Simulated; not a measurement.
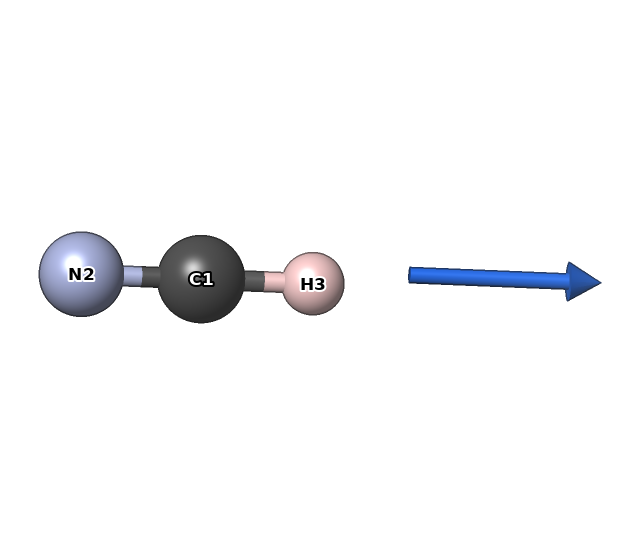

The arrow beside the molecule shows the direction of the dipole moment, from the negative to the positive end (its length means nothing). The computed structure is the end point of a PBE0-D4/def2-TZVP optimisation. No frequency run is at hand to confirm it as a minimum. Properties computed with RKS PBE0-D4/def2-TZVP.

How large is the dipole moment?

3.03 D; it points from the side of N2 to the side of H3 (the outermost atoms at the two ends).

Run time: the PBE0-D4/def2-TZVP relaxation behind this (3 atoms in its input) needed 2.3 s of wall time on 2 threads (processor not recorded). The program was a development build.
